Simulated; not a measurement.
# honeycomb SnTe 4 layers, AB: dipole of the cell against applied field, fitted and tested on a withheld row

System: honeycomb SnTe 4 layers, AB, 4 Te and 4 Sn in the cell. Cell as run: a = 4.253, b = 4.253, c = 33.372 Å, angles 90.0, 90.0, 120.0°, 8 atoms. From the study “4-layer honeycomb SnTe (AB) in a perpendicular field”.

Method: plane-wave DFT, PBE-D3(BJ), built-in PAW; response to a field along the normal, atoms held. The program's warnings: dispersion switch in reach and xc potential rough in thin density. There is no gap over 0.03 eV, with or without the field. Spin-orbit coupling is left out, which matters for the bands of elements this heavy.

Computed values, one withheld:

```
applied field (V/Å)  dipole of the cell (e·Å)
              -0.05                    0.0334
                  0                    0.1119
               0.05                    0.1902
                0.1                    0.2685
                0.2                         ?
                0.3                    0.5808
```

Q: Choose a law, fit it, and give the withheld dipole of the cell (applied field = 0.2 V/Å).

**Law.** In a weak field the induced dipole is proportional to the field, so the points should lie on a straight line whose intercept is the permanent dipole. In symbols, p = c0 + c1 F, with dipole of the cell in e·Å.

**Fit.** Least squares on 5 rows: the means are 0.08 for F and 0.23696 for the value; the sums about the means are Sxx = 0.073 and Sxy = 0.114146. So c1 = Sxy/Sxx = 1.56364 and c0 = 0.23696 − c1 × 0.08 = 0.111868.

```
applied field (V/Å)  computed      fit  computed − fit
              -0.05    0.0334  0.03369        -0.00029
                  0    0.1119  0.11187         0.00003
               0.05    0.1902  0.19005         0.00015
                0.1    0.2685  0.26823         0.00027
                0.3    0.5808  0.58096        -0.00016
```

The slope, 1.56 e Å²/V, is the response of the cell; times 14.40 eV Å it is a polarisability volume α of 22.5 Å³. Over the cell's area of 15.66 Å², 4πα/A = 18.1 Å, which in a slab model is d (1 − 1/ε).

**Prediction.** At applied field = 0.2 V/Å the law predicts 0.42460 e·Å. The computed value is 0.4248 e·Å, 0.00020 above the prediction (under 0.1 % of it). The row lies between fitted rows, so this is an interpolation. The miss is about equal to the rms residual of the fit, 0.00020.

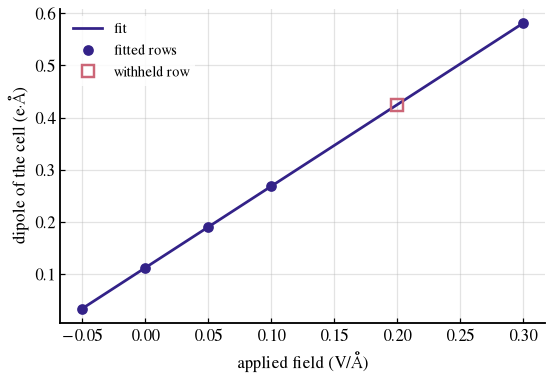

The rows, the fitted law and the withheld row.

Wall times in the study that this comes from, which may hold more runs than are used here (PBE-D3(BJ), SnTe, 8 atoms, k-mesh 12×12×1, cutoff 420 eV), all on 4 threads of Intel Xeon Platinum 8375C at 2.90GHz (Ice Lake), shared host:

| run | runs | wall time |
| --- | --- | --- |
| SCF, bands and DOS | 2 | 56 to 78 s each |
| SCF and bands | 4 | 38 to 48 s each |

[Logs are printed without paths, hosts, clocks, repeated set-up lines and the standing remarks that a program may print on its own settings, such as how far it seeks lower states.]

[Hosts, paths, dates, database ids (printed as entryN), source tags and the programs' standing remarks are cut or masked in the printed files.]

[Maps of the electrostatic potential energy from the program leave out the sawtooth potential of an applied field or a dipole correction, so their vacuum need not be flat; planar profiles and work functions include it.]
